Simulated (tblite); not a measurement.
## Calculation of the molecule and its ions, with input and output: CH5BrO2Si2

CH5BrO2Si2, computed with IPEA1-xTB, R-SCC, ALPB solvent cs2 (tblite 0.8.0).

The geometry comes from this level: GFN2-xTB.

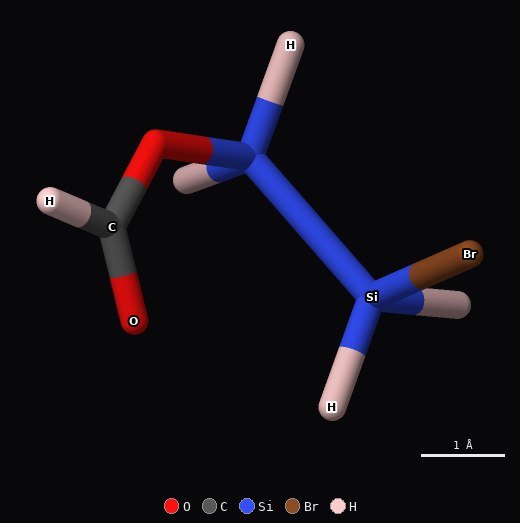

**Figure 1.** The input geometry (stick view, seen at a tilt). Bond lengths as drawn: Br–Si 2.23 Å, C–H 1.10 Å, C–O 1.20 to 1.30 Å, H–Si 1.46 to 1.47 Å, O–Si 1.68 Å and Si–Si 2.31 Å.

**Summary**

| quantity | value |
| --- | --- |
| outcome | converged |
| total energy | −22.544054 hartree |
| basis functions | 52 |
| largest force | 1.518 eV/Å |
| HOMO | −11.37 eV |
| LUMO | −7.26 eV |
| dipole moment | 3.00 D |
| hardware | 1 thread of Intel Xeon (Sapphire Rapids), 192 GiB of memory available, shared host |
| peak memory | 0.11 GiB |

**Remarks**

Settings chosen away from the usual ones: damping; etemp; guess; solvent; solvent_model.

**Input (calc.py)**
```python
import json
import numpy as np
from tblite.interface import Calculator

symbols = ["O", "C", "O", "Si", "Si", "Br", "H", "H", "H", "H", "H"]
numbers = np.array([8, 6, 8, 14, 14, 35, 1, 1, 1, 1, 1])
positions = np.array([  # bohr
    [1.906110, -0.629846, 3.201177],
    [-0.197646, -0.062040, 3.811559],
    [-2.142326, -0.078348, 2.299551],
    [-1.948005, -0.981524, -0.738807],
    [1.742157, 0.446448, -2.590021],
    [1.714397, 4.663693, -2.758282],
    [-0.715885, 0.544657, 5.734884],
    [-2.056835, -3.742659, -0.680566],
    [-4.321747, 0.151462, -1.556681],
    [1.833752, -0.223668, -5.274811],
    [4.186027, -0.088194, -1.447984],
])

def run(charge, uhf):
    xtb = Calculator("IPEA1-xTB", numbers, positions, charge=charge, uhf=uhf)
    xtb.set("verbosity", 0)
    xtb.set("guess", 2)  # eeqbc
    xtb.set("mixer-damping", 0.05)
    xtb.set("temperature", 100 * 3.166811563e-6)  # kelvin to hartree
    xtb.add("alpb-solvation", "cs2")
    return xtb.singlepoint()

states = [[0, 0], [1, 1], [-1, 1]]  # charge, unpaired electrons
runs = [run(q, n) for q, n in states]
e = np.array([x.get('energy') for x in runs])
for (q, n), x in zip(states, e):
    print(f"charge {q:+d}, {n} unpaired: E = {x:.8f} Eh, relative {(x - e[0]) * 627.5095:.4f} kcal/mol")
ip, ea = (e[1] - e[0]) * 27.211386, (e[0] - e[2]) * 27.211386
print(f"vertical IP {ip:.4f} eV, vertical EA {ea:.4f} eV (differences of total energies, no empirical shift)")
print(f"chemical potential {-(ip + ea) / 2:.4f} eV, hardness {ip - ea:.4f} eV")
q0, qp, qm = (x.get("charges") for x in runs)
print("condensed Fukui functions   f-      f+")
for i, s in enumerate(symbols):
    print(f"{s:<2}{i + 1:<3} {qp[i] - q0[i]:24.4f} {q0[i] - qm[i]:7.4f}")
out = {k: np.asarray(runs[0].get(k)).tolist() for k in ("energy", "gradient", "charges", "dipole", "orbital-energies", "orbital-occupations")}
out.update(symbols=symbols, positions=(positions * 0.529177210903).tolist(), state_energies=e.tolist(), state_charges=[x.get("charges").tolist() for x in runs])
json.dump(out, open("results.json", "w"))
```

Launch command:
```bash
python calc.py
```

**What the program printed**
```
charge +0, 0 unpaired: E = -22.54405425 Eh, relative 0.0000 kcal/mol
charge +1, 1 unpaired: E = -22.10173775 Eh, relative 277.5578 kcal/mol
charge -1, 1 unpaired: E = -22.77657712 Eh, relative -145.9103 kcal/mol
vertical IP 12.0360 eV, vertical EA 6.3273 eV (differences of total energies, no empirical shift)
chemical potential -9.1817 eV, hardness 5.7088 eV
condensed Fukui functions   f-      f+
O 1                     0.0322  0.0639
C 2                     0.0133  0.0434
O 3                     0.0227  0.0411
Si4                     0.2311  0.2817
Si5                     0.2569  0.2535
Br6                     0.0773  0.0564
H 7                     0.0388  0.1089
H 8                     0.0901  0.0404
H 9                     0.0746  0.0397
H 10                    0.0942  0.0431
H 11                    0.0687  0.0278
```

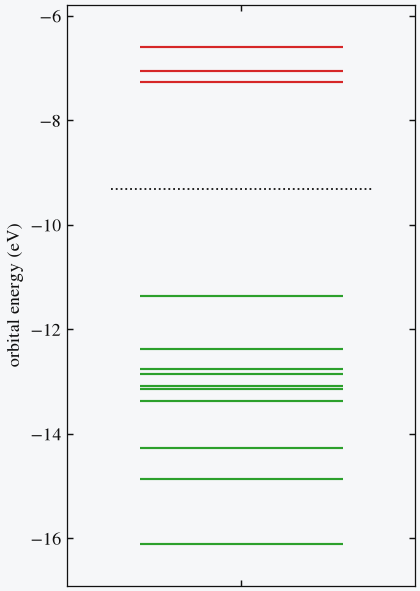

**Figure 2.** Orbital energies near the frontier; the dotted line parts filled from empty levels, and levels within 0.02 eV of each other stand side by side. Highest filled −11.37 eV, lowest empty −7.26 eV, 4.11 eV apart.

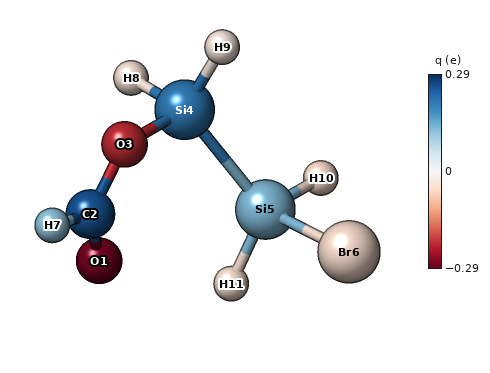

**Figure 3.** Mulliken charges, as the colour of each atom (ball-and-stick view, seen at a tilt; atoms are numbered from 1 in the order of the input). By element: O −0.28 to −0.21, C +0.25, Si +0.13 to +0.20, Br −0.04 and H −0.05 to +0.11 e.

Run time: the tblite run behind this (11 atoms in its input) took 0.18 s (wall time) on one thread of Intel Xeon Platinum 8488C (Sapphire Rapids). The machine was shared, so the time is rough.
